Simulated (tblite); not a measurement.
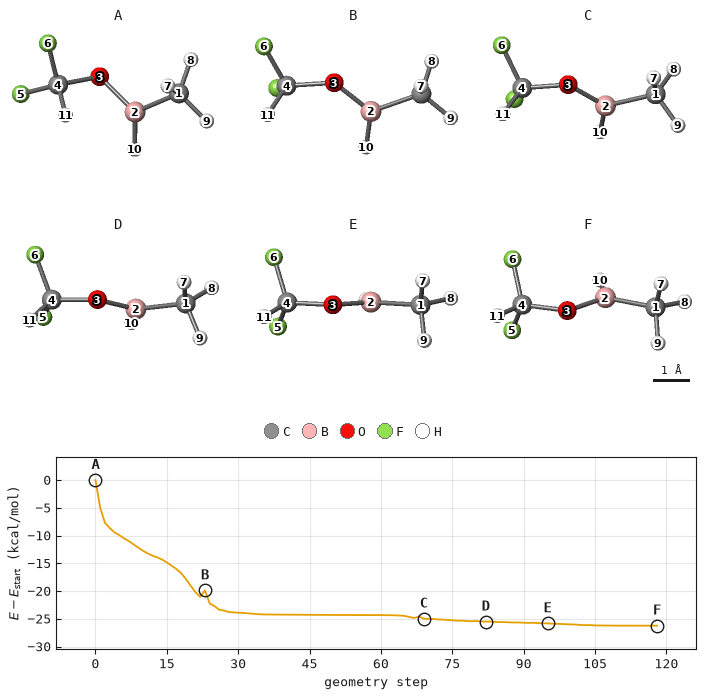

Frames of a relaxation of C₂H₅BF₂O, marked on the history of the run. Style: ball-and-stick. Shown at a tilt.

All numbers below come from GFN2-xTB geometry optimisation, gas phase in tblite 0.8.0. 

Question: What happens along the run?

Answer: The energy falls by 26.2 kcal/mol in 118 geometry steps. The largest move after the best rigid fit is that of H10, 2.26 Å. By element the largest moves are H 2.26 Å, O 1.45 Å, F 0.98 Å, B 0.67 Å, C 0.39 Å. Near-neighbour distances that change, for instance: B2–O3 1.472 → 1.367 Å, O3–C4 1.392 → 1.339 Å, C4–F5 1.395 → 1.355 Å, C1–H7 1.111 → 1.089 Å. Among the angles between lasting bonds that change: B2–O3–C4 108.4° → 123.7°, F6–C4–H11 114.7° → 107.9°, O3–C4–F6 106.6° → 112.3°. Groups turn about O3–C4 by about 180°, C1–B2 by about 140°, B2–O3 by about 75°. From step 0 to 23: O3 moves most (1.02 Å), energy −19.9 kcal/mol. From step 23 to 69: H10 moves most (0.68 Å), energy −5.10 kcal/mol. From step 69 to 82: H10 moves most (0.60 Å), energy −0.53 kcal/mol. From step 82 to 95: H10 moves most (0.65 Å), energy −0.32 kcal/mol. From step 95 to 118: H10 moves most (0.45 Å), energy −0.41 kcal/mol.

Run time: the GFN2-xTB geometry optimisation behind this (11 atoms in its input) took 1.2 s of wall time on one thread of Intel Xeon at 2.5 GHz, with a peak memory of 0.18 GiB. The host was shared with other jobs.
